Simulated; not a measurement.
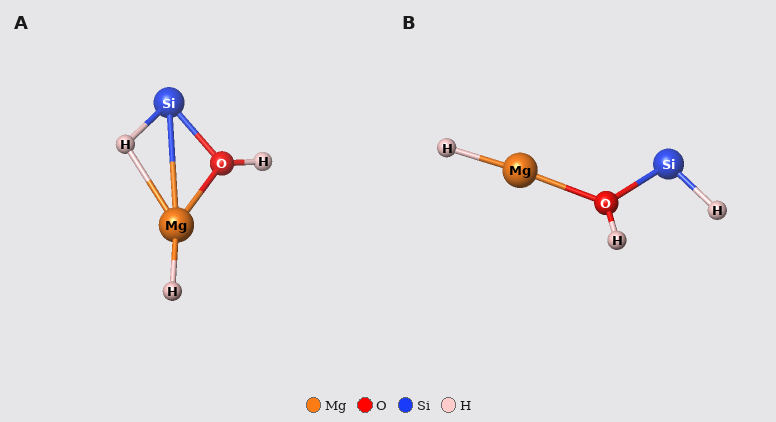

2 stationary structures of one formula. State: charge +1, singlet. Geometries: PBE-D4/def2-SVP. Electronic energies: PBE-D4/def2-SVP, without zero-point energy. No frequency run is at hand to confirm each as a minimum.

Rank them by energy, lowest first.

A is lowest (Cs); B lies 4.3 kcal/mol above it (Cs).

Cost: of two timed runs behind this (inputs of 6 atoms), the shorter took 23 s of wall time and the longer 32 s, on 2 threads of Arm Neoverse N1. The hosts were shared with other jobs. The program was a development build.
